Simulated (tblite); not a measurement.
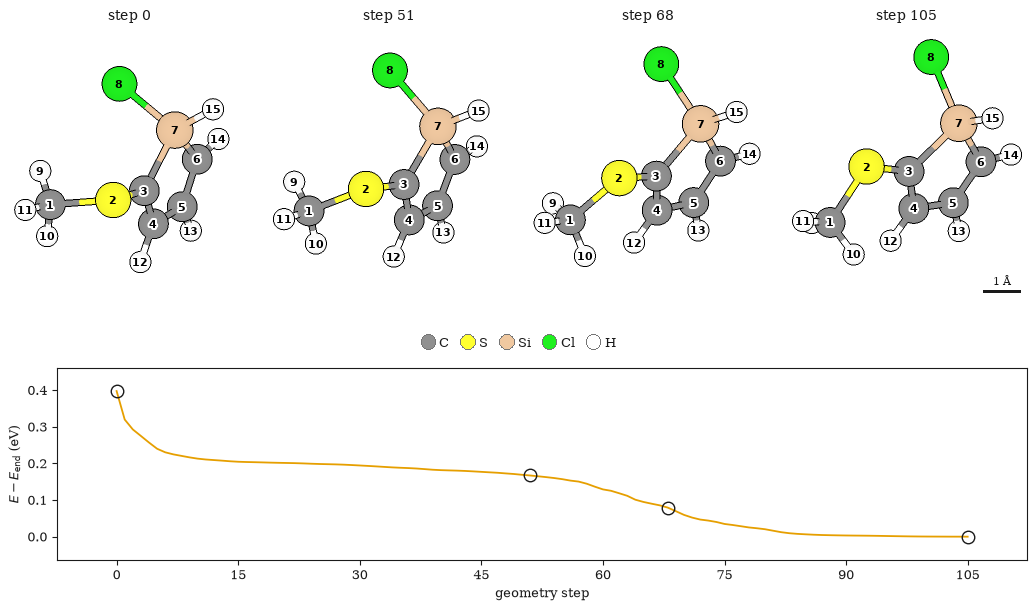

Frames of a relaxation of C$_{5}$H$_{7}$ClSSi, marked on the history of the run. Style: ball-and-stick. Shown from a free direction.

Method: tblite 0.8.0, GFN2-xTB geometry optimisation, gas phase. 

**Describe the path.**

After 105 geometry steps the energy has fallen by 0.398 eV. The atom that moves furthest after the best rigid fit is H9 (1.46 Å). By element the largest moves are H 1.46 Å, Cl 1.19 Å, S 1.18 Å, C 0.66 Å, Si 0.29 Å. Some distances before and after: S2–C3 1.703 → 1.735 Å, Si7–Cl8 2.043 → 2.012 Å, Si7–H15 1.481 → 1.459 Å, C3–Si7 1.888 → 1.909 Å. Among the angles between lasting bonds that change: C6–Si7–Cl8 104.6° → 115.1°, C3–Si7–H15 120.2° → 112.1°, C3–Si7–Cl8 106.1° → 112.9°. Among other motions, torsion angles change about S2–C3 by about 70°. Cost: 0.86 s on 1 thread of Arm Neoverse V2 (shared host). From step 0 to 51: Cl8 moves most (0.57 Å), energy −0.231 eV. From step 51 to 68: H12 moves most (0.71 Å), energy −0.088 eV. From step 68 to 105: S and H atoms move most (0.51 Å), energy −0.079 eV.

```
step  E − E(0), eV
   0        0.0000
   1       -0.0778
   2       -0.1049
   3       -0.1227
   4       -0.1407
   5       -0.1576
   6       -0.1673
   7       -0.1729
   8       -0.1770
   9       -0.1811
  10       -0.1846
  15       -0.1930
  20       -0.1960
  25       -0.1992
  30       -0.2032
  35       -0.2095
  40       -0.2160
  45       -0.2206
  50       -0.2286
  55       -0.2407
  60       -0.2685
  65       -0.3028
  70       -0.3381
  75       -0.3629
  80       -0.3773
  85       -0.3912
  90       -0.3944
  95       -0.3958
 100       -0.3973
 105       -0.3976
```
